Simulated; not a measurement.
# Which band structure is which?

WSeS and WTeSe in single layers of one structure, both calculated with the PBEsol functional. They differ in one element alone, S and Te, which stand in one column of the periodic table. Each panel has its zero at its own valence-band top.

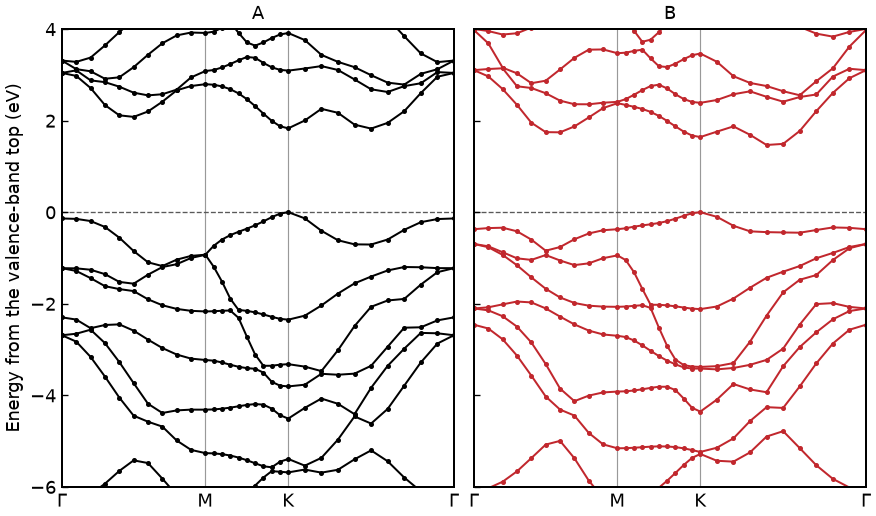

**Which panel shows which compound? The gap falls down the column in these runs.**

A is WSeS and B is WTeSe.

```
compound  a (Å)  gap on the path (eV)           kind  valence top                               conduction bottom
    WSeS   3.21                  1.83  nearly direct            K  between K and Γ (about 50 % of the way from K)
   WTeSe   3.34                  1.47       indirect            K  between K and Γ (about 40 % of the way from K)
```

WSeS is nearly direct and WTeSe is indirect. Spin–orbit coupling is left out, which matters most for the heaviest of them.

Run times and hardware (SCF and bands, PBEsol, 3 atoms, cutoff 420 eV), on shared hosts:

| formula | k-mesh | hardware | wall time |
| --- | --- | --- | --- |
| WSeS | 9×9×1 | 8 threads of AMD EPYC 9B14 (Zen 4) | 2.1 s |
| TeWSe | 6×6×1 | 4 threads of Arm Neoverse V1 | 6.7 s |
